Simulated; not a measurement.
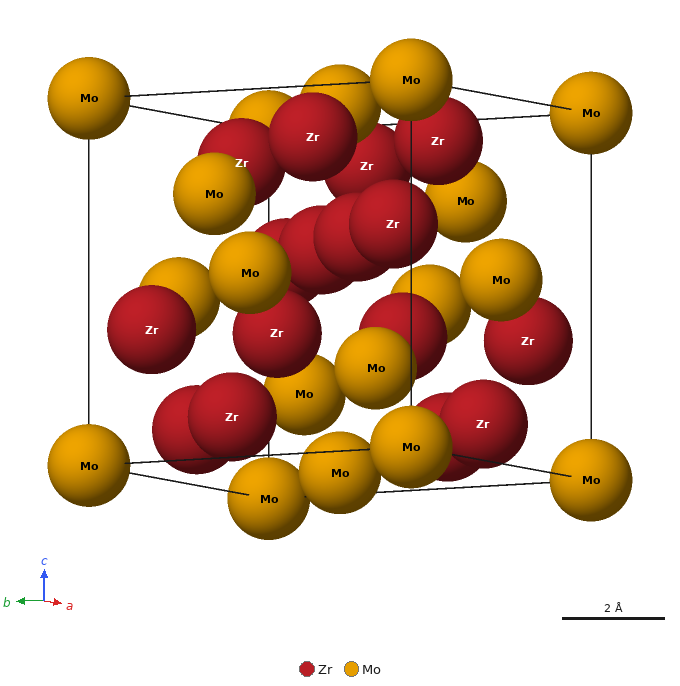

**Figure 1.** The structure as given in the input (spheres-only view of the cell 4 times as large as that of the calculation, set on its symmetry axes, seen at an oblique angle).

# Zr$_{2}$Mo: single-point calculation

System: Zr$_{2}$Mo (6 atoms in the cell).
Method: DFT PBE, scalar-relativistic, plane waves, PAW, no spin polarisation.

The structure was made by swapping elements on the sites of another compound; it need not be a known phase. It belongs to a series of runs on one base structure; here: cubic Laves (C15) type (Fd-3m, No. 227).

The program's output:
```
Engine: dft, x86_64-unknown-linux-gnu
Pseudopotentials: kind: paw
Pseudopotential: Zr, paw, valence charge 12, recommended cutoff 420 eV (normal), Zr.paw
Pseudopotential: Mo, paw, valence charge 14, recommended cutoff 420 eV (normal), Mo.paw
Functional definition: PBE
  parameter kappa = 0.804
  parameter beta = 0.06672455060314922
  exchange = pbe_x(kappa = kappa, mu = beta*pi^2/3)
  correlation = pbe_c(beta = beta)
Crystal: 6 atoms, lattice volume = 95.257 Å³
Basis set: ecut = 420 eV, 1837 PW (Γ), exchange–correlation on 72×72×72 points (8 copies of the dense FFT grid, shifted against one another)
Bands: 46, of which v1, the nominal top of the filled ones, is band 38 counted from 1 (37 counted from 0)
Symmetry: 48 space group operations
Space group: Fd-3m (ITA 227), of the structure as read, at distance tolerance 4.6e-5 Å
k-points: 8 of 64
Non-local potential: Zr, projectors of the file, l = 0: 3, l = 1: 2, l = 2: 2, l = 3: 2
Non-local potential: Mo, projectors of the file, l = 0: 3, l = 1: 2, l = 2: 2, l = 3: 1
PAW form: soft (Blöchl's): semilocal exchange-correlation on the pseudo side does not see the compensation charge
PAW one-centre angular grid: Zr, 590 points (default); XC on 64 Gauss nodes
PAW one-centre angular grid: Mo, 590 points (default); XC on 64 Gauss nodes
Initial density: superposition of atomic densities (neutral atoms: chi_scale 0, normalization atom), corrected by the library's trained network
Initial wavefunctions: pseudopotential atomic-orbital guess
Functional: x = pbe(κ = 0.804, μ = 0.2195149727645171), c = pbe(β = 0.06672455060314922)
SCF iter   1: F=—  HF=-26640.087419 eV  |F-HF|=—  |Δ(HF+E_count)|=         —  Δρ=3.15e-2  dr2=2.69e0  ethr=1.77e-3  ⟨swp⟩=5.2  Hψ=1242  notcnv=0
preconditioner: auto → Kerker (q_TF=auto, 2.628 Å⁻¹)  [metal: Δε(μ)=0.062 eV  Ē_g=3.640 eV  σ=0.100 eV  W_gap=0.33  n_scr=26 (ndim 8)  ℏωp=20.1 eV  f_vac=0.000  D(μ)=9.12/eV (n_scr^D=112)]
SCF iter   2: F=—  HF=-26639.876027 eV  |F-HF|=—  |Δ(HF+E_count)|=   2.11e-1  Δρ=1.46e-2  dr2=6.04e-1  ethr=1.77e-3  ⟨swp⟩=1.8  Hψ=441  notcnv=0  defer=7
SCF iter   3: F=—  HF=-26639.813936 eV  |F-HF|=—  |Δ(HF+E_count)|=   6.21e-2  Δρ=2.56e-3  dr2=7.09e-3  ethr=7.95e-4  ⟨swp⟩=2.0  Hψ=445  notcnv=0  defer=15
SCF iter   4: F=—  HF=-26639.813224 eV  |F-HF|=—  |Δ(HF+E_count)|=   7.12e-4  Δρ=1.13e-3  dr2=3.36e-3  ethr=9.33e-6  ⟨swp⟩=2.0  Hψ=617  notcnv=0  defer=17
SCF iter   5: F=—  HF=-26639.812944 eV  |F-HF|=—  |Δ(HF+E_count)|=   2.80e-4  Δρ=2.28e-4  dr2=1.37e-4  ethr=4.42e-6  ⟨swp⟩=1.4  Hψ=359  notcnv=0  defer=17
SCF iter   6: F=—  HF=-26639.812929 eV  |F-HF|=—  |Δ(HF+E_count)|=   1.55e-5  Δρ=3.10e-5  dr2=1.48e-6  ethr=1.80e-7  ⟨swp⟩=1.6  Hψ=377  notcnv=0  defer=17
SCF iter   7: F=—  HF=-26639.812933 eV  |F-HF|=—  |Δ(HF+E_count)|=   3.61e-6  Δρ=8.52e-6  dr2=9.67e-8  ethr=1.32e-10  ⟨swp⟩=10.8  Hψ=1636  notcnv=0
SCF iter   8: F=-26639.812933 eV  HF=-26639.812933 eV  |F-HF|=6.74e-9  |Δ(HF+E_count)|=   8.07e-9  Δρ=2.35e-6  dr2=8.25e-9  ethr=1.27e-10  ⟨swp⟩=2.0  Hψ=1046  notcnv=0
SCF 1 converged in 8 iterations: F = -26639.812933 eV  dr2 = 8.25e-9
  greatest PAW one-centre occupation: 0.998 electrons in one spin orbital (limit 2), on the Mo atom at site 5 (counted from 0), in its partial waves of l = 0
```

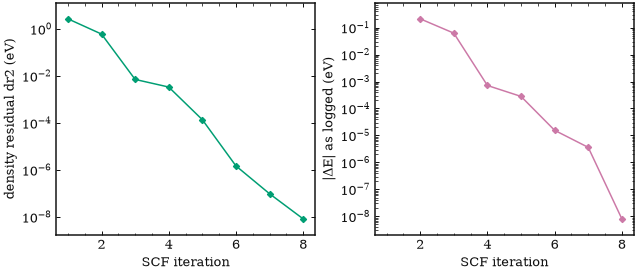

**Figure 2.** Convergence of the self-consistent field: density residual dr2 and size of the energy change against the SCF iteration. The residual falls at every step.

```
SCF converged after 8 iterations
Free energy (F): -26639.812933 eV
Harris-Foulkes:  -26639.812933 eV  (|F-HF|=6.74e-9)
Internal energy: -26639.744287 eV  (E = F + TS)
E sigma→0 (E₀):  -26639.778610 eV
Entropy (-TS):   -0.068645 eV (-11.441 meV/atom)
Fermi energy:    20.490027 eV
--- Per-component energies (eV) ---
  E_band       = -152.827439
  E_kinetic    = 2274.469641
  E_local      = -3479.785064  (includes V_loc(G=0)·N_el)
  E_nonlocal   = 619.483689
  E_hartree    = 1148.531025
  E_xc         = -1031.731963
  E_vxc        = -1246.630310  (∫ρ·V_xc dr)
  E_paw        = -18225.194677  (= ΣΔE_a)
  E_vpaw       = -617.425544  (= ΣTr[D̂ρ^β])
  E_aug_tail   = 0.000193  (compensation charges beyond the density's cutoff)
  E_ewald      = -7945.517131
  E_smearing   = -0.068645  (= −TS)
  E_closure    = -0.000000  (closes the sum)
  Σ components = -26639.812933   (vs F -26639.812933, Δ=0.00e0)
--- Forces (eV/Å), atoms counted from 1 ---
  atom   1  Zr     0.00000000     0.00000000    -0.00000000
  atom   2  Zr     0.00000000    -0.00000000    -0.00000000
  atom   3  Zr     0.00000000     0.00000000     0.00000000
  atom   4  Zr     0.00000000    -0.00000000     0.00000000
  atom   5  Mo     0.00000000     0.00000000    -0.00000000
  atom   6  Mo     0.00000000    -0.00000000     0.00000000
  max |Σ_I F_I| component: 5.78e-18 eV/Å
--- Stress (GPa, compression-positive) ---
       47.880498      -0.000000       0.000000
       -0.000000      47.880498      -0.000000
       -0.000000       0.000000      47.880498
  P = ⅓ Tr σ = 47.8805 GPa (478.805 kbar)
--- Band table (eV; the first three rows and the last of 8) ---
  k-point 0: bands = ["-39.9866", "-39.9440", "-27.7345", "-26.6750", "-26.6750", "-26.6750", "-14.1292", "-14.1292", "-14.1292", "-14.0069", "-14.0069", "-14.0069", "-8.7060", "-6.5298", "-6.5298", "-6.5298", "-5.8140", "-5.8140", "-4.0020", "-4.0020", "-4.0020", "-3.6210", "-3.6210", "-3.6210", "14.4952", "15.7738", "17.1072", "17.1072", "17.1072", "17.8548", "17.8548", "17.8548", "19.1051", "19.1051", "19.1964", "19.1964", "20.4335", "20.4335", "20.4335", "21.5762", "21.5762", "21.5762", "21.7682", "21.7682", "25.7589", "25.8411"]
  k-point 1: bands = ["-39.9821", "-39.9485", "-27.6349", "-26.7993", "-26.6762", "-26.6762", "-14.1429", "-14.1429", "-14.1308", "-13.9952", "-13.9942", "-13.9942", "-8.3358", "-6.4166", "-6.3649", "-6.3649", "-5.6855", "-5.6855", "-4.3285", "-4.3257", "-4.3257", "-4.0009", "-3.6783", "-3.6783", "15.2537", "16.5004", "16.9762", "17.5427", "17.5427", "17.8060", "17.9516", "17.9516", "19.2952", "19.2952", "19.5155", "19.5155", "20.1075", "20.4894", "20.4894", "21.3829", "21.3829", "21.6151", "21.8596", "21.8596", "24.7383", "25.4001"]
  k-point 2: bands = ["-39.9758", "-39.9546", "-27.4927", "-26.9660", "-26.6774", "-26.6774", "-14.1550", "-14.1550", "-14.1154", "-14.0013", "-13.9831", "-13.9831", "-7.9082", "-6.2192", "-6.2192", "-5.7338", "-5.6492", "-5.1798", "-5.1798", "-5.0396", "-5.0396", "-3.9997", "-3.7013", "-3.7013", "15.9594", "16.9398", "17.4498", "17.6532", "17.9272", "17.9272", "18.4275", "18.4275", "18.9262", "18.9262", "19.9198", "19.9198", "20.6145", "20.6259", "20.6259", "20.9221", "20.9221", "21.7683", "22.7667", "23.3619", "23.3619", "23.6748"]
  k-point 7: bands = ["-39.9651", "-39.9651", "-27.2359", "-27.2359", "-26.6800", "-26.6800", "-14.1601", "-14.1601", "-14.0673", "-14.0673", "-13.9650", "-13.9650", "-6.9817", "-6.9817", "-5.9129", "-5.9129", "-5.3097", "-5.3097", "-5.2072", "-5.2072", "-4.4367", "-4.4367", "-4.0697", "-4.0697", "17.0241", "17.0241", "17.6125", "17.6125", "18.1439", "18.1439", "18.8142", "18.8142", "19.7159", "19.7159", "19.7655", "19.7655", "20.2378", "20.2378", "20.4787", "20.4787", "21.4814", "21.4814", "22.4990", "22.4990", "23.0295", "23.0295"]
```

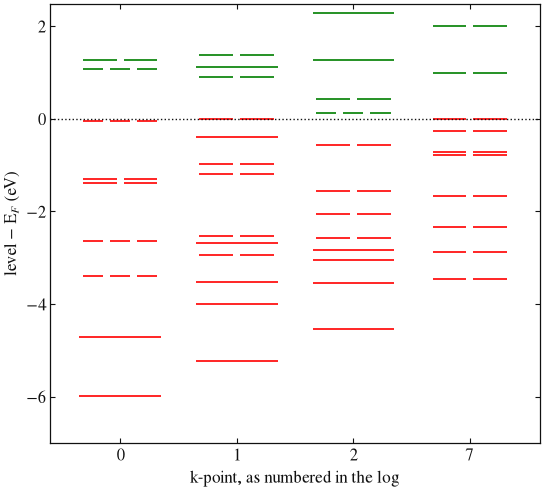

**Figure 3.** Kohn–Sham levels near the Fermi level (dotted) at the few k-points that the log prints; levels within 0.02 eV of each other stand side by side. The system is metallic on the full mesh.

This output came from the following input.

Input:
```yaml
crystal:
  lattice:
    - [0.0, 3.6248472371, 3.6248472371]
    - [3.6248472371, 0.0, 3.6248472371]
    - [3.6248472371, 3.6248472371, 0.0]
  atoms:
    - { symbol: Zr, position: [0.625, 0.625, 0.625] }
    - { symbol: Zr, position: [0.125, 0.625, 0.625] }
    - { symbol: Zr, position: [0.625, 0.625, 0.125] }
    - { symbol: Zr, position: [0.625, 0.125, 0.625] }
    - { symbol: Mo, position: [0.0, 0.0, 0.0] }
    - { symbol: Mo, position: [0.25, 0.25, 0.25] }
basis:
  ecutwfc: 420
kpoints:
  mp_grid: { grid: [4, 4, 4] }
hamiltonian:
  xc: pbe
scf:
  occupations: { method: gaussian, width: 0.1 }
  lower_state_search: "off"
output:
  forces: true
  stress: true
  eigenvalues: true
```

Run as:
```bash
dft run input.yaml --threads 1 --pin off --max-ram 2560MiB --backend cpu --events-out ev --progress --plain --runs-dir out
```

Key numbers:

| quantity | value |
| --- | --- |
| outcome | converged |
| space group (tolerance 0.01 Å) | Fd-3m (227) |
| electrons treated | 76 |
| free energy | −26639.8129 eV |
| Fermi energy | 20.490 eV |
| gap on the k-point mesh | none (metallic) |
| pressure | 47.88 GPa |
| largest force (length of the vector) | under 0.001 eV/Å |
| hardware | 1 thread of Intel Xeon (Granite Rapids), 192 GiB of memory available, shared host |
| wall time | 1.4 s |
| peak memory | 0.4 GiB |

Notes:

The cell is under a pressure of 48 GPa at this level, so it is not at its equilibrium volume.
